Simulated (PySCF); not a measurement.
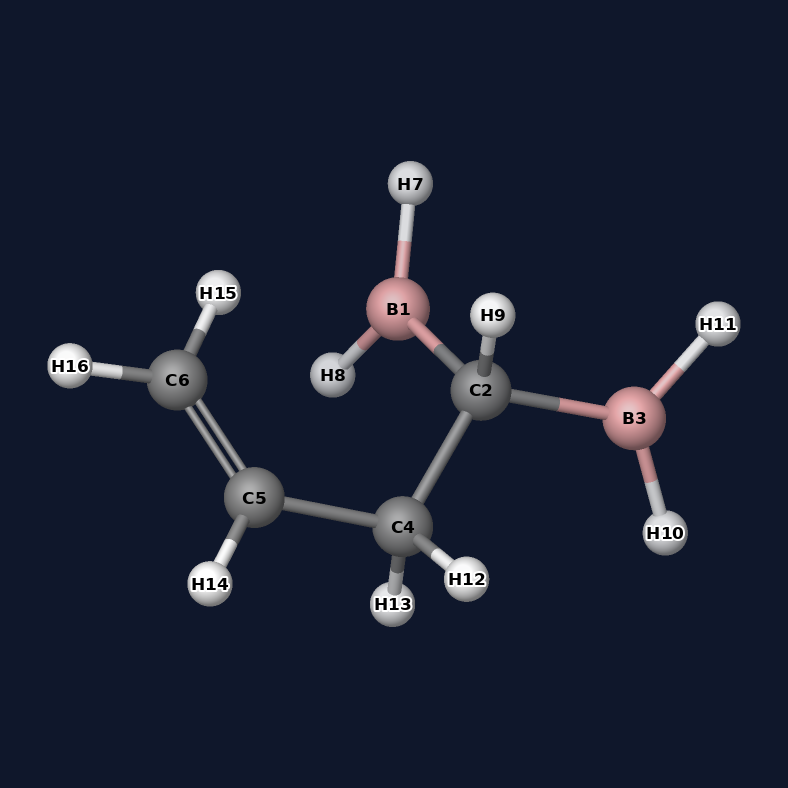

The geometry was computed by an optimisation with GFN2-xTB. No frequency run is at hand to confirm it as a minimum. Electric field gradients from the ground-state density, B3LYP/pcJ-1 (PySCF 2.14.0), non-relativistic apart from any core potentials.

Give the largest field-gradient component, the quadrupole coupling constant and the asymmetry for 11B at B1 (Q = 40.59 mb), 11B at B3 (Q = 40.59 mb), 2H at H7 (Q = 2.86 mb), 2H at H8 (Q = 2.86 mb).

```
atom  V_zz (a.u.)  e²qQ/h (MHz)     η
  B1        0.592          5.64  0.09
  B3        0.601          5.73  0.07
  H7        0.233         0.157  0.13
  H8        0.233         0.157  0.12
```

The geometry is semi-empirical. Around B such bond lengths and angles can be off by a tenth of an ångström or more and by several degrees, and values that hang on the shape move with them.

Cost: the B3LYP/pcJ-1 indirect spin-spin coupling run behind this (16 atoms in its input) needed 2 min (wall time) on one thread of Intel Xeon at 2.5 GHz, with a peak memory of 1 GiB. The host was shared with other jobs.
